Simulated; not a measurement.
# The band structure of ZrSe₂

Two layers of ZrSe₂, with a = 3.757 Å in the plane. These bands were calculated with the PBE functional (a plane-wave cutoff of 420 eV and 6 × 6 × 1 k-points). Dots are the computed points. Zero is the top of the valence band.

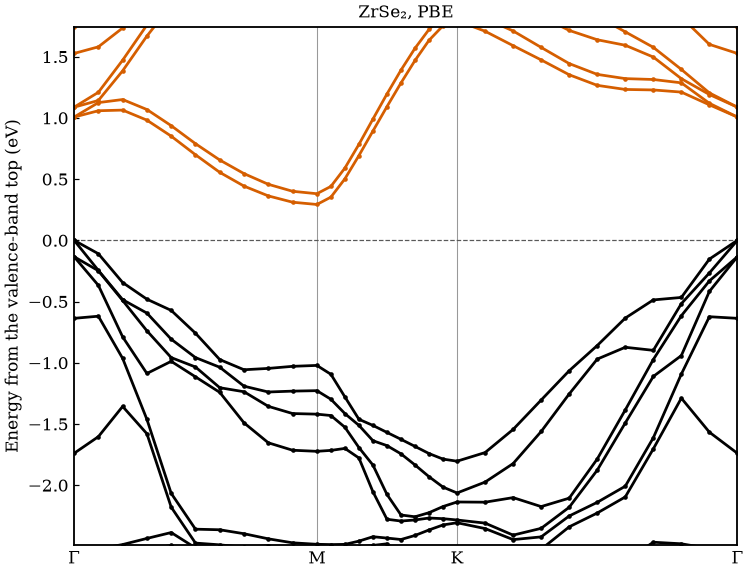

**Where on the path does the valence band peak?** At Γ.

**Where is the bottom of the conduction band?** At M.

**Is the gap on this path direct, and how large is it?** Indirect, 0.29 eV; the smallest vertical gap is 1.01 eV.

Gaps from PBE tend to fall short of measured ones, often by a third or more. Spin–orbit coupling isn't included.

Run time: 19 s on 4 threads of Arm Neoverse V1, shared host (SCF and bands, PBE, ZrSe2, 6 atoms, k-mesh 6×6×1, cutoff 420 eV).
